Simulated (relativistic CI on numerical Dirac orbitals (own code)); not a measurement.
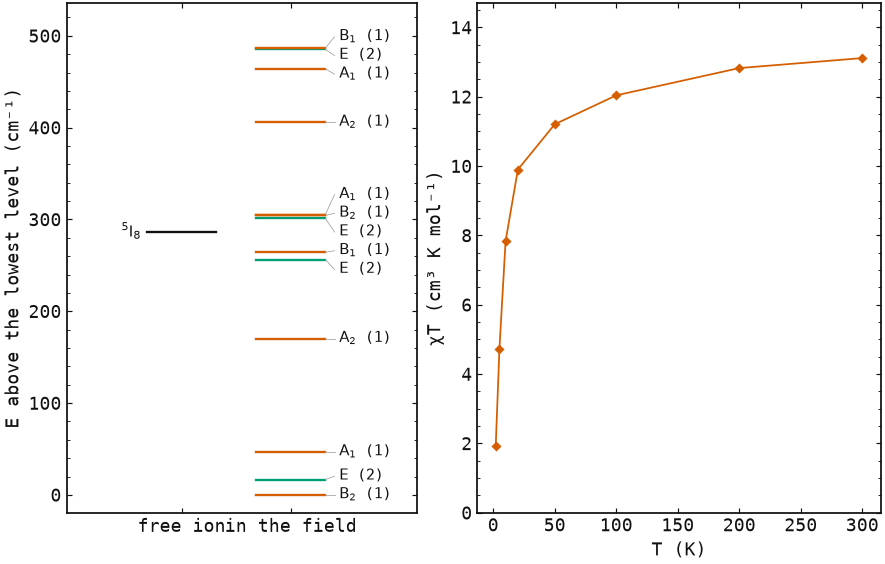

Cf²⁺ (5f¹⁰) in a field of D4h symmetry with B20 = −730, B40 = −130, B44 = −1,560, B60 = 50, B64 = 1,160 cm⁻¹ (Wybourne parameters). Labels give the double-group representation and, in brackets, the degeneracy; the lowest 13 of 756 levels are drawn. Method of calculation: relativistic configuration interaction, KLI exchange-only orbitals, Breit term, model QED, valence Slater integrals scaled by 0.85 (in-house radial CI code). One open-shell configuration in a parametric field without covalency; powder susceptibility by Van Vleck's formula.

**What does the figure show?**

The free ion's lowest level is ⁵I₈. The ground level is B₂, a singlet, with total spin S = 1.82 and J = 8.00 (from expectation values). The next level lies at 17 cm⁻¹ (E). The field lowers the ground state by 287 cm⁻¹ against the free ion. χT is 1.93 cm³ K mol⁻¹ at 2 K, 11.2 at 50 K and 13.1 at 300 K, an effective moment of 10.24 μB at room temperature.

Limits of the model: the configuration is the one typed, which at low charge need not be the free ion's ground configuration.
